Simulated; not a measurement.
## GaNH₄O: geometry relaxation

- system: GaNH₄O
- method: RKS PBE0/def2-SVP

The input holds or restrains some coordinates. It belongs to a series of runs on one base structure; here: pulled along the bonds that form and break, towards end B.

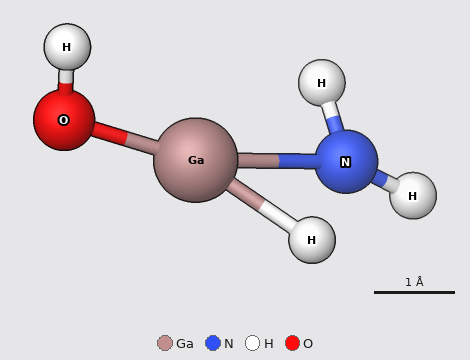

Figure 1. The input geometry (ball-and-stick view, seen at a tilt). Sticks mark near contacts.

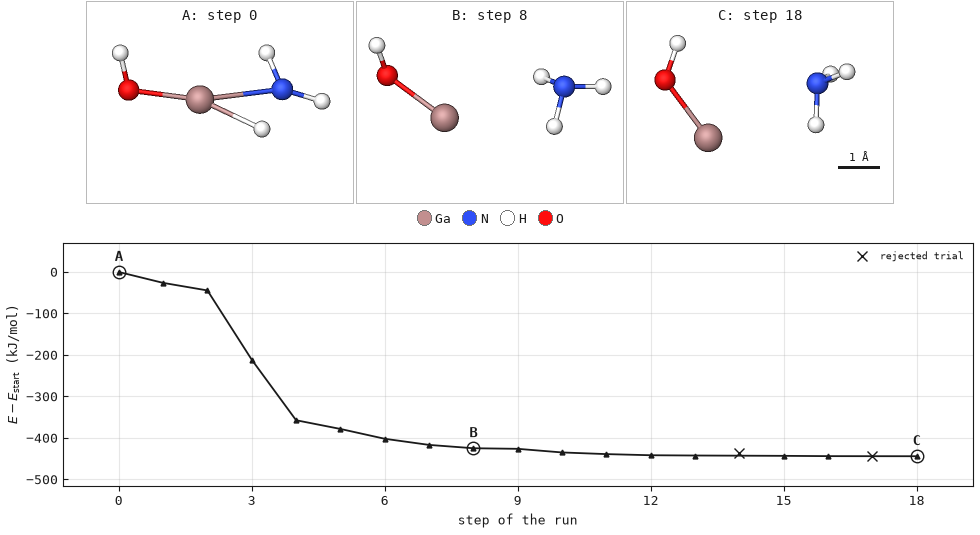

Figure 2. Frames of the restrained relaxation (ball-and-stick view, seen at a tilt) above the curves, on which the letters mark them (the first geometry is step 0 here and step 1 in the log).

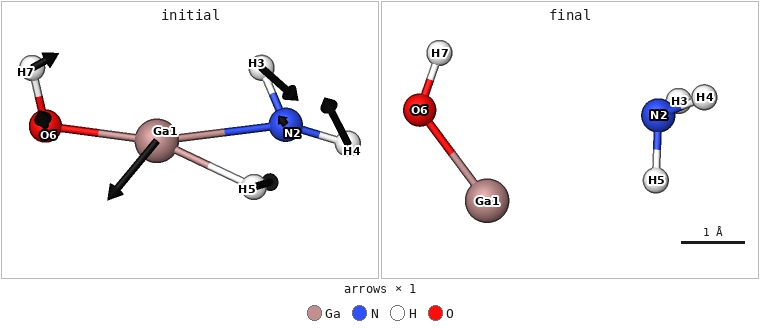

Figure 3. Before (left) and after (right) the restrained relaxation, at one scale (ball-and-stick view, seen at a tilt). The black arrows give the displacements, at true length. The energy falls by 444.0 kJ/mol in 18 geometry steps. Largest force component: 2.9 eV/Å at the start, 0.67 eV/Å at the end. The line search rejected the trial steps at points 14, 17 (counted from 0) and went back. The largest move after the best rigid fit is that of Ga1, 1.25 Å. By element the largest moves are Ga 1.25 Å, H 1.23 Å, O 0.43 Å, N 0.19 Å. Distances before and after: Ga1–H5 1.770 → 2.777 Å, Ga1–N2 2.130 → 3.120 Å, N2–H5 1.462 → 1.037 Å, O6–H7 1.010 → 0.966 Å. New bonds form: N2–H5 (1.46 → 1.04 Å). Bonds break: Ga1–H5 (1.77 → 2.78 Å), Ga1–N2 (2.13 → 3.12 Å). Among the angles that change: Ga1–O6–H7 109.5° → 123.6°, H3–N2–H4 120.0° → 107.0°. (Atoms are counted from 1 in the order of the input.)

The input and output of the run follow.

The input
```yaml
crystal:
  periodic: [false, false, false]
  atoms:
    - { symbol: Ga, position_ang: [0.0, 0.0, 0.0] }
    - { symbol: "N", position_ang: [1.3882, 0.0, 1.6155] }
    - { symbol: H, position_ang: [0.5112, -0.2713, 2.1455] }
    - { symbol: H, position_ang: [2.2651, 0.2713, 2.1455] }
    - { symbol: H, position_ang: [1.7585, 0.0, 0.2012] }
    - { symbol: O, position_ang: [-1.5501, 0.0, -0.895] }
    - { symbol: H, position_ang: [-2.0598, -0.8467, -0.6865] }
basis:
  gaussian: { orbitals: def2-SVP }
hamiltonian:
  xc: pbe0
relax:
  f_tol: 0.15
  max_steps: 25
  restrain:
    - { distance: [1, 4], at: 1.06, k: 30.0 }
    - { distance: [0, 1], at: 3.13, k: 30.0 }
    - { distance: [0, 4], at: 2.77, k: 30.0 }
```

Run as:
```bash
dft run input.yaml --threads 1 --pin off --max-ram 2048MiB --backend cpu --events-out ev --progress --plain --runs-dir out
```

Log
```
The last accepted step is kept in [file] (removed where the run ends without a failure and the disk answers)
Engine: dft, x86_64-unknown-linux-gnu
Functional definition: PBE0
  parameter a = 0.25
  parameter kappa = 0.804
  parameter beta = 0.06672455060314922
  exchange = (1 - a)*pbe_x(kappa = kappa, mu = beta*pi^2/3) + a*exact_x
  correlation = pbe_c(beta = beta)
857 factors; integrals over basis functions are off by at most 2.8e-4 eV
mean field evaluation 1: about -55945.1412 eV, gradient 7.4e1 eV
mean field evaluation 2: about -55899.4961 eV, gradient 1.5e2 eV
mean field evaluation 4: about -55955.9999 eV, gradient 4.4e0 eV
mean field evaluation 8: about -55956.0604 eV, gradient 3.0e-1 eV
mean field evaluation 16: about -55956.0606 eV, gradient 2.4e-5 eV
mean field -55956.06064366 eV, -2056.3473002743 hartree, gradient 2.4e-5 eV, S^2 0.000000; 0 other end points of the search recorded, 0 dependent functions left out
the calculation of the forces begins
reference -55956.06067120 eV, -2056.3473012865 hartree; 25, 25 occupied and 55, 55 virtual orbitals, 857 factors
relax step   1: F+E_penalty+E_count = -55956.06064366 eV  Δ(F+E_penalty+E_count) = +0.000e0 eV  max|allowed force component| = 2.873e0 eV/Å  E_restraint = 32.42427880 eV  max|allowed force component, restraints' pulls added| = 4.839e1 eV/Å  Δτ_max = 0.0000 Å  (29 SCF iters, accepted)
  distance N 1 - H 4 = 1.4620 Å
  distance Ga 0 - N 1 = 2.1300 Å
  distance Ga 0 - H 4 = 1.7700 Å
these checks for a lower state are left out or cut short: starts, cluster_reference, orbital_swaps, neighbouring_geometries, increment
857 factors; integrals over basis functions are off by at most 2.7e-4 eV
mean field -55956.33253218 eV, -2056.3572919933 hartree, gradient 1.4e-5 eV, S^2 0.000000; 0 other end points of the search recorded, 0 dependent functions left out
[... from here on the field's lines of each further geometry are left out, up to the last ...]
relax step   2: F+E_penalty+E_count = -55956.33253218 eV  Δ(F+E_penalty+E_count) = -2.719e-1 eV  max|allowed force component| = 5.928e0 eV/Å  E_restraint = 17.19782896 eV  max|allowed force component, restraints' pulls added| = 3.122e1 eV/Å  Δτ_max = 0.1983 Å  (37 SCF iters, accepted)
relax step   3: F+E_penalty+E_count = -55956.52181412 eV  Δ(F+E_penalty+E_count) = -1.893e-1 eV  max|allowed force component| = 1.108e1 eV/Å  E_restraint = 6.10946312 eV  max|allowed force component, restraints' pulls added| = 1.408e1 eV/Å  Δτ_max = 0.1948 Å  (31 SCF iters, accepted)
relax step   4: F+E_penalty+E_count = -55958.25178815 eV  Δ(F+E_penalty+E_count) = -1.730e0 eV  max|allowed force component| = 8.525e0 eV/Å  E_restraint = 1.19137666 eV  max|allowed force component, restraints' pulls added| = 7.908e0 eV/Å  Δτ_max = 0.1950 Å  (31 SCF iters, accepted)
relax step   5: F+E_penalty+E_count = -55959.76302667 eV  Δ(F+E_penalty+E_count) = -1.511e0 eV  max|allowed force component| = 2.821e0 eV/Å  E_restraint = 0.02999624 eV  max|allowed force component, restraints' pulls added| = 2.494e0 eV/Å  Δτ_max = 0.1914 Å  (33 SCF iters, accepted)
relax step   6: F+E_penalty+E_count = -55959.98077535 eV  Δ(F+E_penalty+E_count) = -2.177e-1 eV  max|allowed force component| = 1.169e0 eV/Å  E_restraint = 0.01750053 eV  max|allowed force component, restraints' pulls added| = 1.187e0 eV/Å  Δτ_max = 0.2000 Å  (31 SCF iters, accepted)
relax step   7: F+E_penalty+E_count = -55960.22637354 eV  Δ(F+E_penalty+E_count) = -2.456e-1 eV  max|allowed force component| = 1.108e0 eV/Å  E_restraint = 0.01318898 eV  max|allowed force component, restraints' pulls added| = 9.832e-1 eV/Å  Δτ_max = 0.1999 Å  (30 SCF iters, accepted)
relax step   8: F+E_penalty+E_count = -55960.37933702 eV  Δ(F+E_penalty+E_count) = -1.530e-1 eV  max|allowed force component| = 8.624e-1 eV/Å  E_restraint = 0.00991780 eV  max|allowed force component, restraints' pulls added| = 5.094e-1 eV/Å  Δτ_max = 0.1975 Å  (29 SCF iters, accepted)
relax step   9: F+E_penalty+E_count = -55960.46272128 eV  Δ(F+E_penalty+E_count) = -8.338e-2 eV  max|allowed force component| = 6.669e-1 eV/Å  E_restraint = 0.00883448 eV  max|allowed force component, restraints' pulls added| = 2.258e-1 eV/Å  Δτ_max = 0.1957 Å  (30 SCF iters, accepted)
relax step  10: F+E_penalty+E_count = -55960.47723516 eV  Δ(F+E_penalty+E_count) = -1.451e-2 eV  max|allowed force component| = 1.203e0 eV/Å  E_restraint = 0.01569432 eV  max|allowed force component, restraints' pulls added| = 1.177e0 eV/Å  Δτ_max = 0.1957 Å  (28 SCF iters, accepted)
relax step  11: F+E_penalty+E_count = -55960.56769941 eV  Δ(F+E_penalty+E_count) = -9.046e-2 eV  max|allowed force component| = 6.447e-1 eV/Å  E_restraint = 0.00780236 eV  max|allowed force component, restraints' pulls added| = 2.365e-1 eV/Å  Δτ_max = 0.2000 Å  (30 SCF iters, accepted)
relax step  12: F+E_penalty+E_count = -55960.60917355 eV  Δ(F+E_penalty+E_count) = -4.147e-2 eV  max|allowed force component| = 6.312e-1 eV/Å  E_restraint = 0.00836684 eV  max|allowed force component, restraints' pulls added| = 1.634e-1 eV/Å  Δτ_max = 0.2000 Å  (28 SCF iters, accepted)
relax step  13: F+E_penalty+E_count = -55960.63751819 eV  Δ(F+E_penalty+E_count) = -2.834e-2 eV  max|allowed force component| = 6.545e-1 eV/Å  E_restraint = 0.00905752 eV  max|allowed force component, restraints' pulls added| = 1.771e-1 eV/Å  Δτ_max = 0.2000 Å  (28 SCF iters, accepted)
relax step  14: F+E_penalty+E_count = -55960.64429244 eV  Δ(F+E_penalty+E_count) = -6.774e-3 eV  max|allowed force component| = 6.516e-1 eV/Å  E_restraint = 0.00931046 eV  max|allowed force component, restraints' pulls added| = 1.201e-1 eV/Å  Δτ_max = 0.0619 Å  (28 SCF iters, accepted)
relax step  15: F+E_penalty+E_count = -55960.59106055 eV  Δ(F+E_penalty+E_count) = +5.323e-2 eV  max|allowed force component| = 1.905e0 eV/Å  E_restraint = 0.00932325 eV  max|allowed force component, restraints' pulls added| = 1.905e0 eV/Å  Δτ_max = 0.1998 Å  (30 SCF iters, rejected (line search))
relax step  16: F+E_penalty+E_count = -55960.65265369 eV  Δ(F+E_penalty+E_count) = -8.361e-3 eV  max|allowed force component| = 6.672e-1 eV/Å  E_restraint = 0.00978612 eV  max|allowed force component, restraints' pulls added| = 1.671e-1 eV/Å  Δτ_max = 0.0977 Å  (29 SCF iters, accepted)
relax step  17: F+E_penalty+E_count = -55960.65981535 eV  Δ(F+E_penalty+E_count) = -7.162e-3 eV  max|allowed force component| = 7.796e-1 eV/Å  E_restraint = 0.00994157 eV  max|allowed force component, restraints' pulls added| = 5.811e-2 eV/Å  Δτ_max = 0.1000 Å  (28 SCF iters, accepted)
relax step  18: F+E_penalty+E_count = -55960.65534170 eV  Δ(F+E_penalty+E_count) = +4.474e-3 eV  max|allowed force component| = 7.333e-1 eV/Å  E_restraint = 0.00997712 eV  max|allowed force component, restraints' pulls added| = 7.333e-1 eV/Å  Δτ_max = 0.1463 Å  (30 SCF iters, rejected (line search))
the calculation of the forces begins
reference -55960.66243463 eV, -2056.5164129733 hartree; 25, 25 occupied and 55, 55 virtual orbitals, 857 factors
relax step  19: F+E_penalty+E_count = -55960.66240735 eV  Δ(F+E_penalty+E_count) = -2.592e-3 eV  max|allowed force component| = 6.687e-1 eV/Å  E_restraint = 0.01007071 eV  max|allowed force component, restraints' pulls added| = 1.280e-1 eV/Å  Δτ_max = 0.0721 Å  (28 SCF iters, accepted)
  distance N 1 - H 4 = 1.0372 Å
  distance Ga 0 - N 1 = 3.1202 Å
  distance Ga 0 - H 4 = 2.7774 Å
857 factors; integrals over basis functions are off by at most 7.3e-4 eV
mean field -55960.66240735 eV, -2056.5164119708 hartree, gradient 7.8e-6 eV, S^2 0.000000; 1 other end points of the search recorded, 0 dependent functions left out
the calculation of the forces begins
reference -55960.66243463 eV, -2056.5164129733 hartree; 25, 25 occupied and 55, 55 virtual orbitals, 857 factors
Total energy: -55960.66243463 eV, -2056.5164129733 hartree
Atom 0 at    -0.072170     0.276857    -1.211503 Å, force    -0.050749    -0.050335     0.096526 eV/Å
Atom 1 at     1.240756    -0.027277     1.602627 Å, force     0.280949     0.319303    -0.668738 eV/Å
Atom 2 at     1.164291     0.649783     2.363138 Å, force     0.008323    -0.059635    -0.069828 eV/Å
Atom 3 at     1.824405    -0.793239     1.942170 Å, force    -0.059874     0.063362    -0.027410 eV/Å
Atom 4 at     1.781745     0.438589     0.850255 Å, force    -0.213717    -0.284587     0.664998 eV/Å
Atom 5 at    -1.685194    -0.488945    -0.927366 Å, force    -0.012892    -0.060110     0.128003 eV/Å
Atom 6 at    -1.940733    -0.902467    -0.093121 Å, force     0.047959     0.072003    -0.123552 eV/Å
Dipole moment:     0.480551     0.008709     0.607506 e Å
```

Trajectory as extended XYZ (Å, eV, eV/Å), 15 of the 19 frames kept, from step=1 to step=19
```
7
Properties=species:S:1:pos:R:3:forces:R:3 step=1 energy=-55956.06064
Ga    0.0000    0.0000    0.0000    0.9715   0.5759  -2.4017
N     1.3882    0.0000    1.6155    2.8733   1.1812  -0.2563
H     0.5112   -0.2713    2.1455    1.1052  -0.4630  -0.2548
H     2.2651    0.2713    2.1455   -1.6189  -0.2508   0.4450
H     1.7585    0.0000    0.2012   -1.9435  -0.8923   2.2817
O    -1.5501    0.0000   -0.8950   -2.0472  -1.7153   0.7396
H    -2.0598   -0.8467   -0.6865    0.6596   1.5643  -0.5536
7
Properties=species:S:1:pos:R:3:forces:R:3 step=2 energy=-55956.33253
Ga   -0.1676    0.0048   -0.1059    4.5031   0.2910   0.8491
N     1.4751   -0.0020    1.6416    0.8027   0.0727  -3.1825
H     0.5308   -0.2708    2.1386    2.5443   0.2628  -1.7980
H     2.2735    0.2757    2.1611    0.6972   0.2348   1.6226
H     1.8603   -0.0059    0.2936   -2.5228  -0.6141   5.3204
O    -1.5976   -0.0042   -0.9138   -5.9284  -0.9799  -2.2839
H    -2.0616   -0.8443   -0.6890   -0.0962   0.7327  -0.5277
7
Properties=species:S:1:pos:R:3:forces:R:3 step=4 energy=-55958.25179
Ga   -0.4199    0.0430   -0.3293    8.5246   0.9013   3.4618
N     1.6759   -0.0508    1.6612   -2.6410  -1.3442  -2.0189
H     0.6497   -0.2439    2.0627    3.7118   0.7746  -1.9052
H     2.3558    0.3074    2.2447    1.4386   0.8842   2.0083
H     2.0162   -0.0197    0.6350   -1.8713  -0.2983   2.5988
O    -1.8390   -0.0154   -1.0350   -7.9077  -0.0651  -3.9190
H    -2.1256   -0.8675   -0.7131   -1.2550  -0.8524  -0.2259
7
Properties=species:S:1:pos:R:3:forces:R:3 step=5 energy=-55959.76303
Ga   -0.4179    0.1399   -0.4928    2.8209   0.7560   0.5172
N     1.7553   -0.1353    1.7238    0.0311  -0.7075   0.2117
H     0.7692   -0.2171    2.0193    1.1621   0.3947  -0.6976
H     2.3792    0.3603    2.3314   -0.0494   0.2921   0.4738
H     2.0421   -0.0495    0.7508   -0.8451  -0.0039   0.3807
O    -2.0229   -0.0208   -1.0879   -2.4942  -1.4463  -0.2464
H    -2.1918   -0.9242   -0.7185   -0.6254   0.7147  -0.6393
7
Properties=species:S:1:pos:R:3:forces:R:3 step=6 energy=-55959.98078
Ga   -0.3509   -0.0358   -0.5608    1.1686   0.3677  -0.1245
N     1.7745   -0.1416    1.7355    0.4778  -0.5643  -0.1783
H     0.7788   -0.1614    1.9730    0.7468   0.3768  -0.4431
H     2.3758    0.3357    2.3884   -0.1819   0.2119   0.2934
H     2.0775    0.0294    0.7705   -0.8188  -0.0298   0.6355
O    -2.0866    0.0423   -0.9532   -0.7072  -0.8251   0.0612
H    -2.2560   -0.9153   -0.8272   -0.6853   0.4629  -0.2442
7
Properties=species:S:1:pos:R:3:forces:R:3 step=7 energy=-55960.22637
Ga   -0.2322   -0.1269   -0.6934   -0.6298   0.3069  -0.3909
N     1.7853   -0.2153    1.7265    1.1079  -0.0107  -0.6313
H     0.7968   -0.0646    1.8641   -0.1901   0.3515   0.1604
H     2.3309    0.2369    2.4686   -0.3934  -0.0574  -0.2501
H     2.0672    0.1917    0.8116   -0.3647  -0.2680   0.9762
O    -2.0771    0.0251   -0.8807    0.9832  -0.3131   0.1803
H    -2.3577   -0.8937   -0.7706   -0.5130  -0.0091  -0.0446
7
Properties=species:S:1:pos:R:3:forces:R:3 step=9 energy=-55960.46272
Ga   -0.1811    0.0552   -0.8239   -0.2001   0.0545  -0.1834
N     1.6693   -0.2466    1.6914    0.1355   0.4817  -0.3458
H     0.8510    0.3133    1.9551    0.2008  -0.0571   0.0243
H     2.3582   -0.0766    2.4341   -0.1437  -0.1062  -0.2096
H     2.0317    0.2281    0.8430   -0.1223  -0.2925   0.6669
O    -1.9874   -0.1315   -0.7967    0.1822  -0.1513   0.0172
H    -2.4286   -0.9886   -0.7768   -0.0525   0.0709   0.0304
7
Properties=species:S:1:pos:R:3:forces:R:3 step=10 energy=-55960.47723
Ga   -0.1717    0.1263   -0.9052   -0.1947   0.0046  -0.0935
N     1.5852   -0.2327    1.6736   -0.0005   1.2025   0.7894
H     0.8983    0.4806    2.0451    0.9426  -0.9253  -0.3702
H     2.3590   -0.2499    2.3845   -0.8787  -0.0367  -0.7723
H     1.9844    0.2453    0.8502   -0.0306  -0.2099   0.4138
O    -1.9553   -0.1816   -0.7924    0.2952   0.1615  -0.0253
H    -2.3869   -1.0347   -0.7296   -0.1333  -0.1967   0.0581
7
Properties=species:S:1:pos:R:3:forces:R:3 step=11 energy=-55960.56770
Ga   -0.1369    0.1944   -0.9854   -0.1431  -0.0402  -0.0406
N     1.4989   -0.1854    1.6564    0.3714   0.3765  -0.4926
H     0.9479    0.5469    2.1091    0.0794  -0.0301   0.0290
H     2.2614   -0.4065    2.3073   -0.2365  -0.0153  -0.1673
H     1.9452    0.2881    0.8478   -0.2012  -0.2925   0.6447
O    -1.8882   -0.2369   -0.8573    0.0092  -0.1822   0.0572
H    -2.3152   -1.0474   -0.5516    0.1208   0.1838  -0.0304
7
Properties=species:S:1:pos:R:3:forces:R:3 step=13 energy=-55960.63752
Ga   -0.1078    0.2506   -1.1034   -0.0892  -0.0562   0.0542
N     1.3566   -0.0840    1.6348    0.2767   0.3826  -0.5178
H     1.1151    0.6672    2.2865    0.0419  -0.1296  -0.0769
H     2.0419   -0.6755    2.1133   -0.1405   0.0932  -0.1249
H     1.8569    0.3801    0.8537   -0.1787  -0.3102   0.6545
O    -1.7964   -0.3721   -0.9424   -0.0010  -0.0942   0.0751
H    -2.1532   -1.0131   -0.3163    0.0909   0.1145  -0.0641
7
Properties=species:S:1:pos:R:3:forces:R:3 step=14 energy=-55960.64429
Ga   -0.0986    0.2572   -1.1282   -0.0271  -0.0368   0.0634
N     1.3335   -0.0770    1.6259    0.2550   0.3735  -0.6008
H     1.1155    0.6648    2.2938    0.0200  -0.0780  -0.0445
H     2.0031   -0.6965    2.0863   -0.0836   0.0448  -0.0797
H     1.8431    0.3876    0.8513   -0.1876  -0.3025   0.6516
O    -1.7735   -0.3820   -0.9291   -0.0168  -0.0320  -0.0065
H    -2.1099   -1.0009   -0.2738    0.0402   0.0309   0.0164
7
Properties=species:S:1:pos:R:3:forces:R:3 step=15 energy=-55960.59106 accepted=F
Ga   -0.0763    0.2875   -1.1793   -0.2949  -0.1833   0.1266
N     1.2839   -0.0460    1.6110    0.4401   0.1549  -0.5018
H     1.1308    0.6525    2.3441    0.0918  -0.1959  -0.1242
H     1.9071   -0.7739    1.9923   -0.3248   0.4224  -0.1735
H     1.8099    0.4348    0.8561   -0.2054  -0.3355   0.7049
O    -1.7117   -0.4934   -0.9825   -0.4584  -0.7844   1.8730
H    -2.0306   -0.9083   -0.1155    0.7515   0.9218  -1.9050
7
Properties=species:S:1:pos:R:3:forces:R:3 step=16 energy=-55960.65265
Ga   -0.0860    0.2520   -1.1639    0.0435  -0.0038   0.0613
N     1.2970   -0.0568    1.6171    0.2930   0.3064  -0.6296
H     1.1327    0.6599    2.3256    0.0137  -0.0350  -0.0703
H     1.9409   -0.7325    2.0317   -0.0784   0.0256  -0.0522
H     1.8196    0.4074    0.8508   -0.2215  -0.2612   0.6672
O    -1.7486   -0.4015   -0.9272   -0.1230  -0.1671   0.1454
H    -2.0424   -0.9753   -0.2080    0.0727   0.1350  -0.1219
7
Properties=species:S:1:pos:R:3:forces:R:3 step=18 energy=-55960.65534 accepted=F
Ga   -0.0598    0.2828   -1.2373   -0.1468  -0.1143   0.1363
N     1.2223   -0.0226    1.5924    0.2979   0.3076  -0.5918
H     1.1532    0.6313    2.3757    0.0266  -0.1112  -0.1341
H     1.7951   -0.8106    1.9052   -0.1020   0.1578  -0.0563
H     1.7646    0.4598    0.8513   -0.2020  -0.3083   0.6783
O    -1.6480   -0.5346   -0.9239   -0.1239  -0.1945   0.7010
H    -1.9143   -0.8528   -0.0372    0.2503   0.2629  -0.7333
7
Properties=species:S:1:pos:R:3:forces:R:3 step=19 energy=-55960.66241
Ga   -0.0722    0.2769   -1.2115   -0.0507  -0.0503   0.0965
N     1.2408   -0.0273    1.6026    0.2809   0.3193  -0.6687
H     1.1643    0.6498    2.3631    0.0083  -0.0596  -0.0698
H     1.8244   -0.7932    1.9422   -0.0599   0.0634  -0.0274
H     1.7817    0.4386    0.8503   -0.2137  -0.2846   0.6650
O    -1.6852   -0.4889   -0.9274   -0.0129  -0.0601   0.1280
H    -1.9407   -0.9025   -0.0931    0.0480   0.0720  -0.1236
```

Key numbers

```csv
quantity,value
outcome,converged under the restraints of the input
total energy,−55960.6624 eV
mean-field energy,−55960.6624 eV
"largest force (length of the vector) at the end, held atoms and coordinates included",0.793 eV/Å
hardware,"1 thread of Intel Xeon (Granite Rapids), 32 GiB of memory available, shared host"
wall time,32 s
peak memory,0.17 GiB
```
